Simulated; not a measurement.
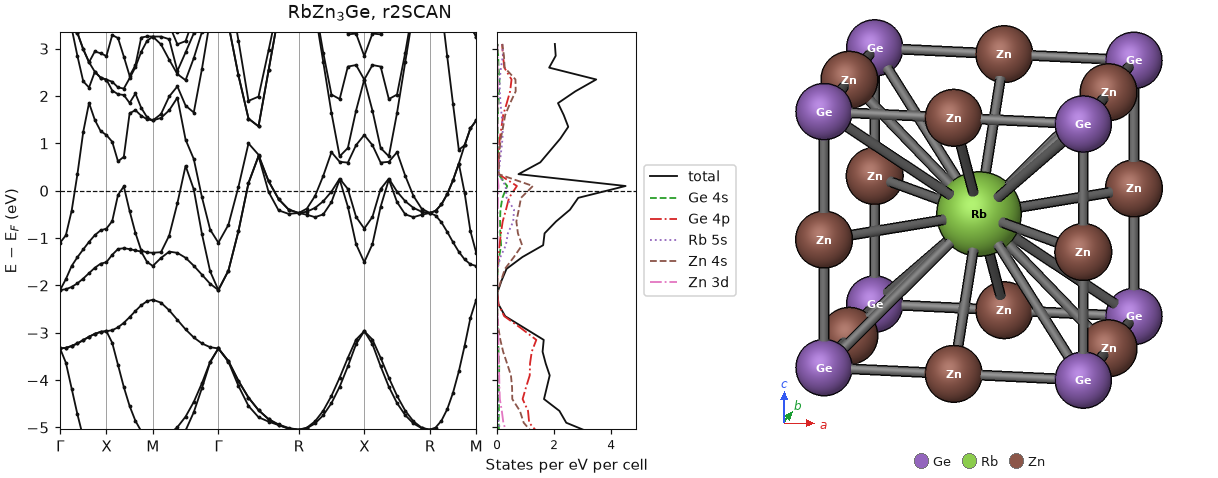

Band structure and density of states, beside the structure. Energies are counted from the Fermi level. The path runs straight from each named point to the next. The partial curves are projected on Löwdin-orthogonalised atomic shells; they sum to less than the total at higher energies, where shells without a projector contribute.

System: RbZn3Ge, space group Pm-3m, 5 atoms in the cell.

DFT with r2SCAN, PAW plane waves, no spin polarisation, 7×7×7 k mesh, 500 eV cutoff, Fermi-Dirac smearing of 0.1 eV.

Question: Is there a gap at the Fermi level?

Answer: A metal: 3 bands cross the Fermi level along this path.

Question: What is the density of states at the Fermi level?

Answer: The density of states at the Fermi level isn't well fixed here: it changes fast, and within 0.3 eV it runs from 1.5 to 4.5 per eV and cell.

Question: On which lines of the path do bands cross the Fermi level?

Answer: Bands cross the Fermi level on every line of the path.

The structure was built from a prototype or by substitution, so it need not be a known phase. The cell is at 5 GPa in this functional.

Run time: the run behind this (5 atoms in its input) took 58 s of wall time on one thread (processor not recorded). The program was a development build.
